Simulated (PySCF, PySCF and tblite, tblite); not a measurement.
# C₆H₄N₂: telling isomers apart by computed NMR, part 2 of 2

PySCF and tblite. Atoms count from 0.

## 11. Shieldings, isomer C, conformer 1: KT3/pcSseg-1 in tetrahydrofuran

Job settings and geometry (Å):

```
{"job": {"xc": "KT3", "basis": "pcSseg-1", "solvent": "tetrahydrofuran", "kind": "nmr", "pop": false}, "charge": 0, "multiplicity": 1}
C      2.761146    -0.179173     1.202291
C      1.662821    -0.106415     0.722263
C      0.372646    -0.023060     0.159634
C     -0.147948    -1.026128    -0.665741
N     -1.355624    -0.944691    -1.190419
C     -2.063969     0.133518    -0.903604
N     -1.680490     1.140685    -0.138700
C     -0.474175     1.066903     0.390286
H      3.720486    -0.242634     1.621929
H      0.426767    -1.912058    -0.904294
H     -3.053588     0.197595    -1.336287
H     -0.166873     1.894772     1.016614
```

The log of the run:

```text
coarse grid: 11120 points
cycle   1  E = -345.8425824274  dE =  1.367e+00  |g| = 4.989e-01  |ddm| = 3.789e+00
cycle   2  E = -345.7656421481  dE =  7.694e-02  |g| = 7.490e-01  |ddm| = 1.646e+00
cycle   3  E = -345.8960053821  dE = -1.304e-01  |g| = 1.919e-01  |ddm| = 1.039e+00
cycle   4  E = -345.9038954083  dE = -7.890e-03  |g| = 8.005e-02  |ddm| = 2.200e-01
cycle   5  E = -345.9054642911  dE = -1.569e-03  |g| = 2.473e-02  |ddm| = 8.448e-02
cycle   6  E = -345.9056089906  dE = -1.447e-04  |g| = 5.046e-03  |ddm| = 2.851e-02
cycle   7  E = -345.9056134289  dE = -4.438e-06  |g| = 3.254e-03  |ddm| = 1.063e-02
cycle   8  E = -345.9056163594  dE = -2.930e-06  |g| = 5.158e-04  |ddm| = 3.636e-03
final grid: 110720 points
cycle   9  E = -345.8829116581  dE = -2.564e-04  |g| = 5.447e-03  |ddm| = 1.564e-01
cycle  10  E = -345.8829123373  dE = -6.792e-07  |g| = 4.628e-03  |ddm| = 1.185e-02
cycle  11  E = -345.8829173130  dE = -4.976e-06  |g| = 2.109e-03  |ddm| = 7.142e-03
cycle  12  E = -345.8829183922  dE = -1.079e-06  |g| = 7.396e-04  |ddm| = 2.439e-03
cycle  13  E = -345.8829185168  dE = -1.246e-07  |g| = 2.478e-04  |ddm| = 8.493e-04
cycle  14  E = -345.8829185326  dE = -1.585e-08  |g| = 6.192e-05  |ddm| = 2.496e-04
cycle  15  E = -345.8829185335  dE = -8.368e-10  |g| = 1.675e-05  |ddm| = 8.976e-05
converged SCF energy = -345.8829185335

GIAO shielding tensors (ppm)
atom      isotropic    diamagn.    paramagn.     s11        s22        s33       span
  0 C       98.200     256.371    -158.171     43.836     52.209    198.555    154.719
  1 C      108.141     244.896    -136.754     15.344     22.701    286.378    271.034
  2 C       71.878     264.643    -192.765    -24.522     70.590    169.566    194.088
  3 C       30.616     246.814    -216.198    -69.221     21.449    139.620    208.842
  4 N      -33.212     330.917    -364.129   -255.031   -132.655    288.049    543.079
  5 C       35.295     252.670    -217.375    -44.854     28.352    122.387    167.241
  6 N      -33.216     330.916    -364.131   -255.062   -132.665    288.081    543.142
  7 C       30.651     246.819    -216.167    -69.151     21.442    139.663    208.813
  8 H       28.058      35.187      -7.130     24.108     24.754     35.310     11.202
  9 H       22.824      30.659      -7.835     18.955     21.650     27.866      8.910
 10 H       22.520      28.004      -5.484     17.947     24.136     25.476      7.530
 11 H       22.824      30.658      -7.834     18.955     21.654     27.863      8.909
```

It took 20 s on 1 thread of Arm Neoverse N1, shared host.

In short: HOMO -6.19 eV, LUMO -2.46 eV; dipole 2.43 D.

## 12. Single-point energy, isomer C, conformer 1: B3LYP/def2-SVP in tetrahydrofuran

Changed since step 11:

```diff
@@ -1,2 +1,2 @@
-{"job": {"xc": "KT3", "basis": "pcSseg-1", "solvent": "tetrahydrofuran", "kind": "nmr", "pop": false}, "charge": 0, "multiplicity": 1}
+{"job": {"xc": "B3LYP", "basis": "def2-SVP", "solvent": "tetrahydrofuran", "kind": "sp"}, "charge": 0, "multiplicity": 1}
 C      2.761146    -0.179173     1.202291
```

The log of the run:

```text
coarse grid: 11120 points
cycle   1  E = -340.1161041501  dE =  1.476e+00  |g| = 4.358e-01  |ddm| = 4.404e+00
cycle   2  E = -340.0847461070  dE =  3.136e-02  |g| = 5.804e-01  |ddm| = 1.093e+00
cycle   3  E = -340.1596380296  dE = -7.489e-02  |g| = 1.089e-01  |ddm| = 5.865e-01
cycle   4  E = -340.1618129350  dE = -2.175e-03  |g| = 5.784e-02  |ddm| = 1.422e-01
cycle   5  E = -340.1626418249  dE = -8.289e-04  |g| = 1.567e-02  |ddm| = 5.951e-02
cycle   6  E = -340.1626968697  dE = -5.504e-05  |g| = 3.801e-03  |ddm| = 1.661e-02
cycle   7  E = -340.1627006400  dE = -3.770e-06  |g| = 1.447e-03  |ddm| = 5.466e-03
final grid: 110720 points
cycle   8  E = -340.2234326382  dE = -3.186e-05  |g| = 3.575e-03  |ddm| = 3.746e-02
cycle   9  E = -340.2234313237  dE =  1.314e-06  |g| = 4.399e-03  |ddm| = 8.395e-03
cycle  10  E = -340.2234360335  dE = -4.710e-06  |g| = 7.720e-04  |ddm| = 4.548e-03
cycle  11  E = -340.2234361763  dE = -1.427e-07  |g| = 2.650e-04  |ddm| = 8.914e-04
cycle  12  E = -340.2234361899  dE = -1.367e-08  |g| = 1.334e-04  |ddm| = 3.153e-04
cycle  13  E = -340.2234361944  dE = -4.495e-09  |g| = 2.161e-05  |ddm| = 1.336e-04
cycle  14  E = -340.2234361945  dE = -8.492e-11  |g| = 9.011e-06  |ddm| = 2.965e-05
converged SCF energy = -340.2234361945
```

Run time: 11 s. Hardware: 1 thread of Arm Neoverse N1, shared host.

In short: HOMO -7.13 eV, LUMO -1.69 eV; dipole 2.41 D.

## 13. The ensemble, isomer C: properties at KT3/pcSseg-1 in tetrahydrofuran

Job settings and geometry (Å):

```
{"job": {"study": "conf", "smiles": "C#Cc1cncnc1", "search": {"seed": 9281, "n_embed": 45, "ff_keep": 10, "window": 2.5, "nmax": 6, "temps": [250, 298.15, 350], "t_ref": 298.15, "order": 0.001}, "level": {"nmr": {"xc": "KT3", "basis": "pcSseg-1", "solvent": "tetrahydrofuran"}, "sp": {"xc": "B3LYP", "basis": "def2-SVP", "solvent": "tetrahydrofuran"}}, "kind": "conf"}, "charge": 0, "multiplicity": 1}
C      2.761146    -0.179173     1.202291
C      1.662821    -0.106415     0.722263
C      0.372646    -0.023060     0.159634
C     -0.147948    -1.026128    -0.665741
N     -1.355624    -0.944691    -1.190419
C     -2.063969     0.133518    -0.903604
N     -1.680490     1.140685    -0.138700
C     -0.474175     1.066903     0.390286
H      3.720486    -0.242634     1.621929
H      0.426767    -1.912058    -0.904294
H     -3.053588     0.197595    -1.336287
H     -0.166873     1.894772     1.016614
```

The log of the run:

```text
conformer  sym    E(xTB)   E(DFT)   G(298.15 K)  weight  dipole/D
    1     C2v     0.000    0.000    0.000   1.0000    2.406

mean shielding (ppm) by class
class atoms           250 K   298.15 K      350 K
  0 C  0               98.2       98.2       98.2
  1 C  1            108.141    108.141    108.141
  2 C  2             71.878     71.878     71.878
  3 C  3,7           30.634     30.634     30.634
  4 N  4,6          -33.214    -33.214    -33.214
  5 C  5             35.295     35.295     35.295
  6 H  8             28.058     28.058     28.058
  7 H  9,11          22.824     22.824     22.824
  8 H  10             22.52      22.52      22.52
```

Wall time 32 s (1 thread of Arm Neoverse N1, shared host). This counts the runs that the step sums up.

The search (ETKDG and KDG, MMFF94s, GFN2-xTB) embedded 45 structures, kept 1 distinct ones after the force field and 1 after xTB; 1 was carried on (window 2.5 kcal/mol at the search's own energies). Energies: B3LYP/def2-SVP in tetrahydrofuran with D3(BJ).

The conformers at 298 K:

| no. | group | mirror pair | ΔE xTB | ΔE DFT | ΔG | weight (%) | μ (D) | A, B, C (GHz) |
| --- | --- | --- | --- | --- | --- | --- | --- | --- |
| 1 | C2v | no | 0.00 | 0.00 | 0.00 | 100.0 | 2.41 | 6.17, 1.60, 1.27 |

Energies in kcal/mol. ΔG holds xTB vibrations and rotation, symmetry numbers and mirror pairs.

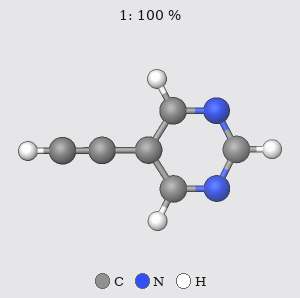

The one conformer.

Shifts against references run at the same level (1H TMS 31.74, 13C TMS 185.4 ppm of shielding), by class of atoms, at 298 K:

| atoms | environment | average |
| --- | --- | --- |
| C3, C7 | aromatic CH next to a ring nitrogen | 154.8 |
| C5 | aromatic CH between two ring heteroatoms | 150.1 |
| C2 | substituted aromatic carbon | 113.5 |
| C0 | terminal alkyne carbon | 87.2 |
| C1 | alkyne carbon | 77.3 |
| H10 | hydrogen on an aromatic CH between two ring heteroatoms | 9.22 |
| H9, H11 | hydrogen on an aromatic CH next to a ring nitrogen | 8.92 |
| H8 | hydrogen on a terminal alkyne carbon | 3.68 |
| N4, N6 | pyridine-type ring nitrogen | -33.2 (σ) |

## 14. Shieldings, isomer B, conformer 1: BP86/pcSseg-1 in benzene

Job settings and geometry (Å):

```
{"job": {"xc": "BP86", "basis": "pcSseg-1", "solvent": "benzene", "grid": 3, "kind": "nmr", "pop": false}, "charge": 0, "multiplicity": 1}
C      3.314546     0.122074     0.469398
C      2.124688     0.079626     0.299062
C      0.712036     0.027355     0.098328
N      0.113622    -1.156391     0.249309
C     -1.198000    -1.203730     0.062701
C     -1.923118    -0.071677    -0.276135
C     -1.217835     1.114352    -0.410523
N      0.093773     1.165596    -0.224518
H      4.360957     0.159698     0.619274
H     -1.674781    -2.171467     0.188625
H     -2.993727    -0.112080    -0.429016
H     -1.710963     2.045958    -0.672531
```

The log of the run:

```text
coarse grid: 11120 points
cycle   1  E = -340.3054275807  dE =  1.285e+00  |g| = 5.311e-01  |ddm| = 3.666e+00
cycle   2  E = -340.2371833273  dE =  6.824e-02  |g| = 7.717e-01  |ddm| = 1.232e+00
cycle   3  E = -340.3668669260  dE = -1.297e-01  |g| = 1.778e-01  |ddm| = 6.989e-01
cycle   4  E = -340.3731379761  dE = -6.271e-03  |g| = 7.606e-02  |ddm| = 1.771e-01
cycle   5  E = -340.3743015109  dE = -1.164e-03  |g| = 3.507e-02  |ddm| = 7.063e-02
cycle   6  E = -340.3745992497  dE = -2.977e-04  |g| = 7.287e-03  |ddm| = 3.262e-02
cycle   7  E = -340.3746105215  dE = -1.127e-05  |g| = 2.787e-03  |ddm| = 9.851e-03
cycle   8  E = -340.3746129531  dE = -2.432e-06  |g| = 1.018e-03  |ddm| = 3.958e-03
final grid: 151744 points
cycle   9  E = -340.4368190213  dE = -3.899e-05  |g| = 5.830e-03  |ddm| = 7.264e-02
cycle  10  E = -340.4367911923  dE =  2.783e-05  |g| = 1.236e-02  |ddm| = 1.816e-02
cycle  11  E = -340.4368264597  dE = -3.527e-05  |g| = 1.711e-03  |ddm| = 1.167e-02
cycle  12  E = -340.4368271007  dE = -6.411e-07  |g| = 6.481e-04  |ddm| = 2.043e-03
cycle  13  E = -340.4368272062  dE = -1.055e-07  |g| = 3.408e-04  |ddm| = 7.062e-04
cycle  14  E = -340.4368272352  dE = -2.895e-08  |g| = 6.546e-05  |ddm| = 2.855e-04
cycle  15  E = -340.4368272363  dE = -1.143e-09  |g| = 1.657e-05  |ddm| = 7.358e-05
cycle  16  E = -340.4368272364  dE = -4.127e-11  |g| = 9.947e-06  |ddm| = 2.092e-05
converged SCF energy = -340.4368272364

GIAO shielding tensors (ppm)
atom      isotropic    diamagn.    paramagn.     s11        s22        s33       span
  0 C       98.681     257.784    -159.103     34.682     43.010    218.352    183.669
  1 C       94.289     241.960    -147.671     -4.178      5.140    281.906    286.084
  2 C       27.017     260.747    -233.730    -64.984     32.658    113.378    178.362
  3 N      -73.599     332.292    -405.891   -338.633   -160.910    278.746    617.379
  4 C       20.864     248.478    -227.615    -89.835      8.969    143.457    233.292
  5 C       56.911     259.279    -202.368    -53.712     52.159    172.286    225.999
  6 C       20.862     248.469    -227.607    -89.830      8.951    143.464    233.294
  7 N      -73.483     332.276    -405.759   -338.594   -160.727    278.872    617.466
  8 H       28.619      32.774      -4.155     24.297     24.980     36.578     12.281
  9 H       22.610      29.258      -6.648     19.005     22.456     26.369      7.364
 10 H       24.483      30.105      -5.622     23.079     23.188     27.182      4.103
 11 H       22.610      29.251      -6.641     19.006     22.456     26.368      7.363
```

Wall time 26 s (1 thread of Arm Neoverse N1, shared host).

Key values: HOMO -6.06 eV, LUMO -2.68 eV; dipole 2.51 D.

## 15. Boltzmann average, isomer B: properties at BP86/pcSseg-1 in benzene

Job settings and geometry (Å):

```
{"job": {"study": "conf", "smiles": "C#Cc1ncccn1", "search": {"seed": 9281, "n_embed": 45, "ff_keep": 10, "window": 2.5, "nmax": 6, "temps": [250, 298.15, 350], "t_ref": 298.15, "order": 0.001}, "level": {"nmr": {"xc": "BP86", "basis": "pcSseg-1", "solvent": "benzene", "grid": 3}, "alter": {"geometry": "GFN1-xTB"}, "change": "BP86/pcSseg-1; solvent benzene; grid level 3; GFN1-xTB geometries"}, "kind": "conf"}, "charge": 0, "multiplicity": 1}
C      3.314546     0.122074     0.469398
C      2.124688     0.079626     0.299062
C      0.712036     0.027355     0.098328
N      0.113622    -1.156391     0.249309
C     -1.198000    -1.203730     0.062701
C     -1.923118    -0.071677    -0.276135
C     -1.217835     1.114352    -0.410523
N      0.093773     1.165596    -0.224518
H      4.360957     0.159698     0.619274
H     -1.674781    -2.171467     0.188625
H     -2.993727    -0.112080    -0.429016
H     -1.710963     2.045958    -0.672531
```

The log of the run:

```text
conformer  sym    E(xTB)   E(DFT)   G(298.15 K)  weight  dipole/D
    1     C2v     0.000    0.000    0.000   1.0000    2.507

mean shielding (ppm) by class
class atoms           250 K   298.15 K      350 K
  0 C  0             98.681     98.681     98.681
  1 C  1             94.289     94.289     94.289
  2 C  2             27.017     27.017     27.017
  3 N  3,7          -73.541    -73.541    -73.541
  4 C  4,6           20.862     20.862     20.862
  5 C  5             56.911     56.911     56.911
  6 H  8             28.619     28.619     28.619
  7 H  9,11           22.61      22.61      22.61
  8 H  10            24.483     24.483     24.483
```

It took 26 s on 1 thread of Arm Neoverse N1, shared host. This counts the runs that the step sums up.

Against the first level, at 298 K (shieldings, ppm; largest changes first):

| atoms | KT3/pcSseg-1 in tetrahydrofuran | BP86/pcSseg-1 in benzene | change |
| --- | --- | --- | --- |
| N3, N7 | -42.9 | -73.5 | -30.7 |
| C2 | 41.0 | 27.0 | -14.0 |
| C4, C6 | 34.2 | 20.9 | -13.4 |
| C1 | 105.9 | 94.3 | -11.6 |
| C5 | 67.9 | 56.9 | -11.0 |
| C0 | 108.9 | 98.7 | -10.2 |
| H9, H11 | 22.91 | 22.61 | -0.30 |
| H10 | 24.54 | 24.48 | -0.05 |
| H8 | 28.57 | 28.62 | +0.04 |

Weights: from B3LYP/def2-SVP in tetrahydrofuran energies 1: 100 %; from BP86/pcSseg-1 in benzene energies 1: 100 % (with a dispersion term where the level has one and the same thermal terms, so they don't follow from the SCF energies alone). Times: 32 s and 26 s.

## 16. Assigning the signals

Job settings and geometry (Å):

```
{"job": {"study": "set", "relation": "regioisomers", "members": [{"smiles": "[CH:1]#[C:2][c:3]1[cH:4][cH:5][n:6][cH:7][n:8]1"}, {"smiles": "[CH:1]#[C:2][c:3]1[n:4][cH:5][cH:6][cH:7][n:8]1"}, {"smiles": "[CH:1]#[C:2][c:3]1[cH:4][n:5][cH:6][n:7][cH:8]1"}], "charge": 0, "search": {"seed": 9281, "n_embed": 45, "ff_keep": 10, "window": 2.5, "nmax": 6, "temps": [250, 298.15, 350], "t_ref": 298.15, "order": 0.001}, "level": {"nmr": {"xc": "KT3", "basis": "pcSseg-1", "solvent": "tetrahydrofuran"}, "sp": {"xc": "B3LYP", "basis": "def2-SVP", "solvent": "tetrahydrofuran"}}, "dp4": {"C": [2.5, 10], "H": [0.2, 10]}, "second_levels": [{"nmr": {"xc": "BP86", "basis": "pcSseg-1", "solvent": "benzene", "grid": 3}, "wide": true, "alter": {"geometry": "GFN1-xTB"}, "change": "BP86/pcSseg-1; solvent benzene; grid level 3; GFN1-xTB geometries"}], "kind": "set"}, "charge": 0, "multiplicity": 1}
C      3.088568    -0.283516    -0.086246
C      1.889873    -0.247391    -0.033189
C      0.474281    -0.179479     0.022015
C     -0.196122     1.014933    -0.263854
C     -1.577228     0.975095    -0.181084
N     -2.236025    -0.126971     0.148506
C     -1.504351    -1.199172     0.396847
N     -0.191685    -1.286753     0.352619
H      4.136454    -0.323927    -0.130815
H      0.341256     1.910040    -0.532307
H     -2.184780     1.848254    -0.383820
H     -2.039042    -2.101797     0.665300
```

The log of the run:

```text
isomer  G rel   conformers  SMILES
A     0.395      1   C#Cc1ccncn1
B     1.398      1   C#Cc1ncccn1
C     0.000      1   C#Cc1cncnc1

signals of isomer B at the second level: probabilities [0.00114, 0.99886, 0.0]
```

The 3 candidates (regioisomers), with energies and dipoles from their ensembles above, at 298 K; shieldings at KT3/pcSseg-1 in tetrahydrofuran:

| isomer | SMILES | conformers | ΔE | ΔG | μ rms (D) |
| --- | --- | --- | --- | --- | --- |
| A | C#Cc1ccncn1 | 1 | 0.76 | 0.40 | 2.96 |
| B | C#Cc1ncccn1 | 1 | 1.39 | 1.40 | 2.77 |
| C | C#Cc1cncnc1 | 1 | 0.00 | 0.00 | 2.41 |

Energies in kcal/mol.

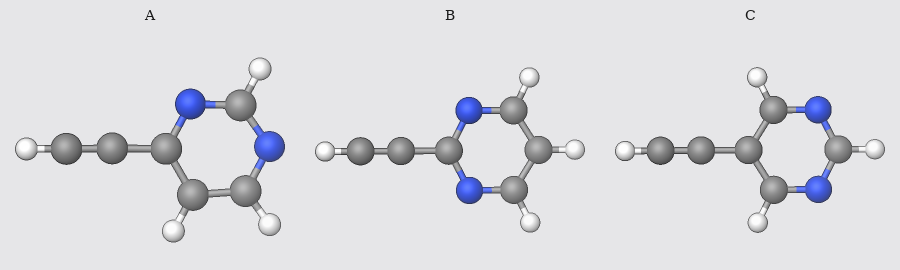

The leading conformer of each candidate.

The signals of isomer B, computed at a second level (BP86/pcSseg-1 in benzene on GFN1-xTB geometries), stand in for a spectrum. The test takes 6 C values, 4 H values (hydrogens on carbon alone). Each candidate's shieldings are matched to them as sorted lists by a straight-line fit, or by a shift alone where signals are few or close (slope 1; a small slope inflates the errors), and the errors are weighed by Student-t tails (C: width 2.5 ppm, H: width 0.2 ppm).

| candidate | C slope | C mean error | C largest | H slope | H mean error | H largest | P(C) | P(H) | P(all) |
| --- | --- | --- | --- | --- | --- | --- | --- | --- | --- |
| A | 0.91 | 2.1 | 4.7 | 0.92 | 0.15 | 0.26 | 1.0 | 10.2 | 0.1 |
| B | 0.96 | 0.6 | 1.2 | 0.94 | 0.05 | 0.11 | 98.8 | 89.8 | 99.9 |
| C | 0.97 | 2.5 | 5.9 | 0.90 | 0.63 | 1.27 | 0.3 | 0.0 | 0.0 |

Errors in ppm, probabilities in per cent.

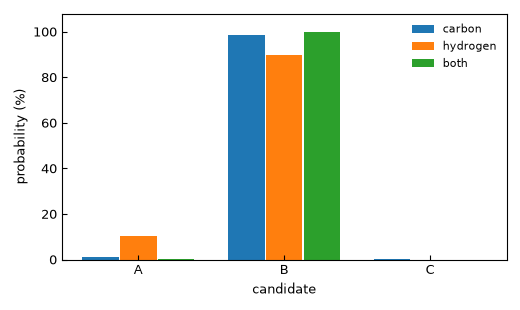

Probabilities for the signals of isomer B.

## 17. Outcome

The summary covers parts 1 to 2.

| quantity | value |
| --- | --- |
| conformers, isomer A | 1; the first in weight is no. 1 (Cs), 100 % at 298 K |
| root-mean-square dipole, isomer A | 2.96 D |
| averaged 13C shifts, isomer A (KT3/pcSseg-1 in tetrahydrofuran) | 152.7, 151.4, 141.9, 122.9, 83.6, 79.9 ppm |
| averaged 1H shifts, isomer A (KT3/pcSseg-1 in tetrahydrofuran) | 9.26, 8.86, 7.49, 3.53 ppm |
| conformers, isomer B | 1; the first in weight is no. 1 (C2v), 100 % at 298 K |
| root-mean-square dipole, isomer B | 2.77 D |
| averaged 13C shifts, isomer B (KT3/pcSseg-1 in tetrahydrofuran) | 151.2, 144.4, 117.5, 79.5, 76.5 ppm |
| averaged 1H shifts, isomer B (KT3/pcSseg-1 in tetrahydrofuran) | 8.84, 7.21, 3.17 ppm |
| conformers, isomer C | 1; the first in weight is no. 1 (C2v), 100 % at 298 K |
| root-mean-square dipole, isomer C | 2.41 D |
| averaged 13C shifts, isomer C (KT3/pcSseg-1 in tetrahydrofuran) | 154.8, 150.1, 113.5, 87.2, 77.3 ppm |
| averaged 1H shifts, isomer C (KT3/pcSseg-1 in tetrahydrofuran) | 9.22, 8.92, 3.68 ppm |
| lowest in free energy | A, C, within 0.5 kcal/mol of one another |
| signals of B (BP86/pcSseg-1 in benzene on GFN1-xTB geometries) | best fit B, 100 % |

The search found one conformer for isomer A in the window, so the averages are its own values. The search found one conformer for isomer B in the window, so the averages are its own values. The search found one conformer for isomer C in the window, so the averages are its own values. Going from KT3/pcSseg-1 in tetrahydrofuran to BP86/pcSseg-1 in benzene moves N3 of isomer B most, by 30.7 ppm of raw shielding (the geometries differ too). The test names the right isomer, B, with 100 %. The stand-in spectrum is computed, so it shares conformers and some errors with the candidates; a measured one would test harder.
